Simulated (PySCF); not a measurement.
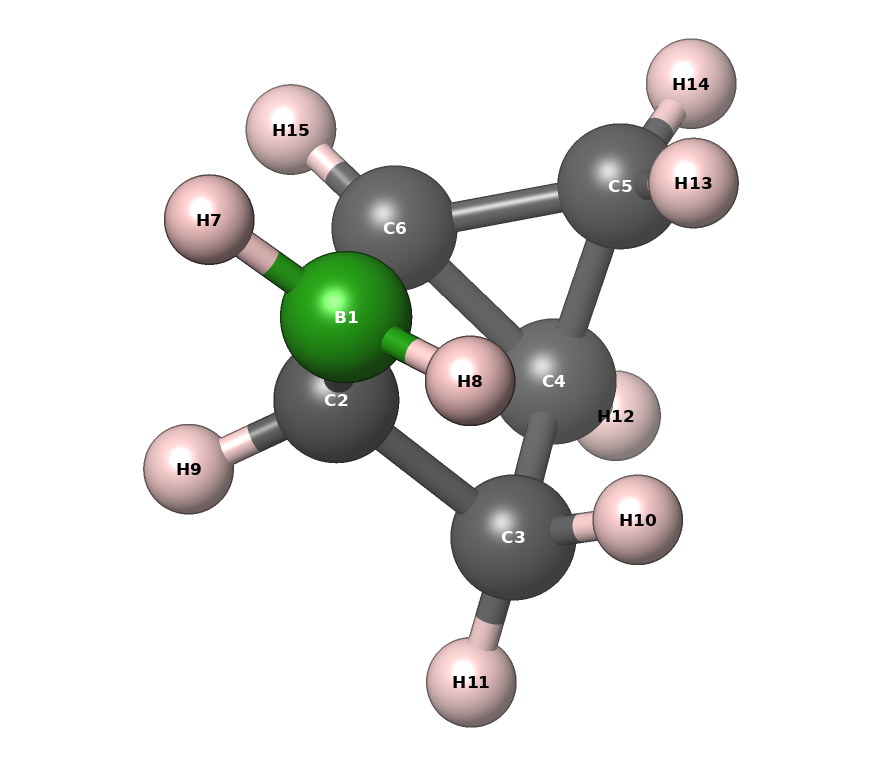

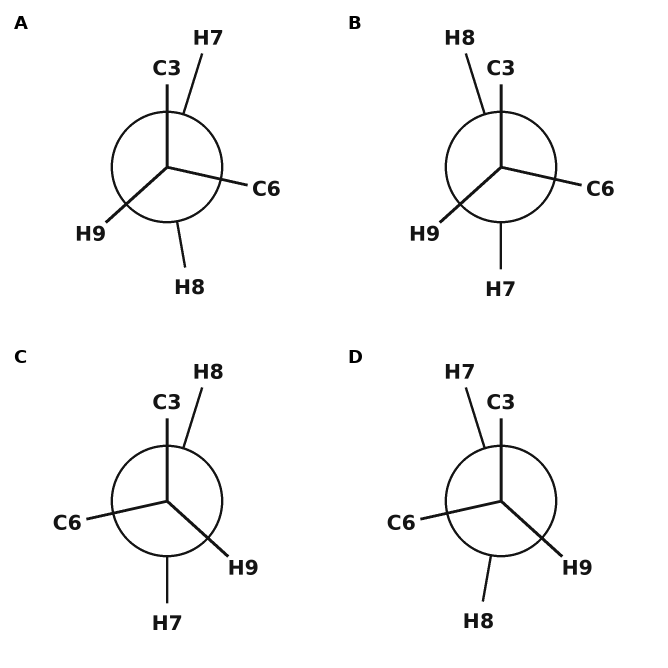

Depth is shown by fading: the farther an atom, the more it takes the colour of the background. Bonds that would overlap in a projection are set slightly apart. Geometry: a frame of a GFN2-xTB molecular-dynamics simulation, not a minimum.

**Which Newman projection shows the view along C2–B1, with C2 in front?**

B. The torsion angle C3–C2–B1–H7 is 180°, antiperiplanar (anti).

The PBE0/pcSseg-1 NMR shielding run behind this (15 atoms in its input) took 13 s of wall time on one thread of AMD EPYC 7R43, with a peak memory of 0.73 GiB. The host was shared with other jobs, which can slow a run.
